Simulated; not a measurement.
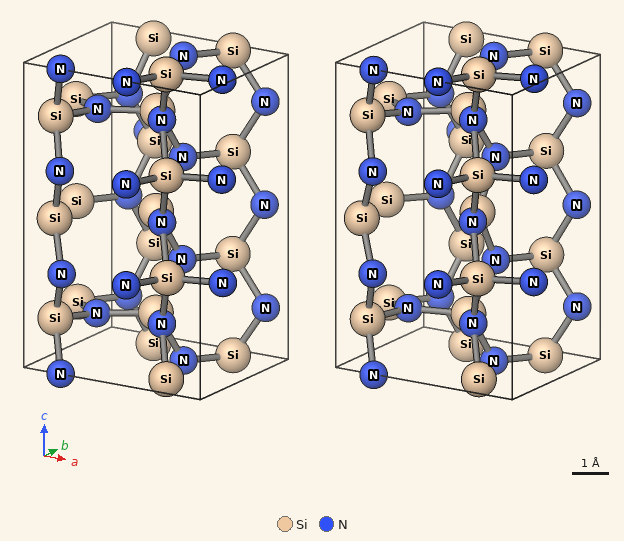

Two geometries of a defect cell of composition Si18N23 (cell charge +2), drawn at one scale. One is the start of a relaxation, the other its converged end. Style: ball-and-stick. Shown: the cell of the calculation (origin shifted), slightly off an axis.

Theory: DFT, PBEsol, PAW, plane waves. (plane-wave cutoff 420 eV; k-point mesh 1 × 1 × 1; mesh shifted by (0.25, 0.25, 0.25); collinear spin; atoms relaxed in a fixed cell; force threshold 0.03 eV/Å; at most 80 steps)

**Which of the two is the end point?**

The right one is the relaxed one. A Si atom moves most: 0.27 Å roughly along [3 2 0]. Largest moves by element: Si 0.27 Å, N 0.14 Å. The lattice vectors keep their values. Near-neighbour distances that change, for instance: Si–Si 3.018 → 3.450 Å, Si–Si 3.018 → 3.399 Å, N–Si 1.793 → 1.717 Å, N–Si 1.769 → 1.694 Å. Among the angles between lasting bonds that change: N–Si–N 112.8° → 121.3°, N–Si–N 106.1° → 114.1°, N–Si–N 107.5° → 114.2°. The energy falls by 1.208 eV per cell of the calculation in 7 geometry steps. Largest force component: 1.9 eV/Å at the start, 0.013 eV/Å at the end.

Limits of the set-up: the periodic images lie only 7.6 Å apart, so the values are limited by the cell's size; the cell is charged, on a uniform background, and energies carry no finite-size correction.
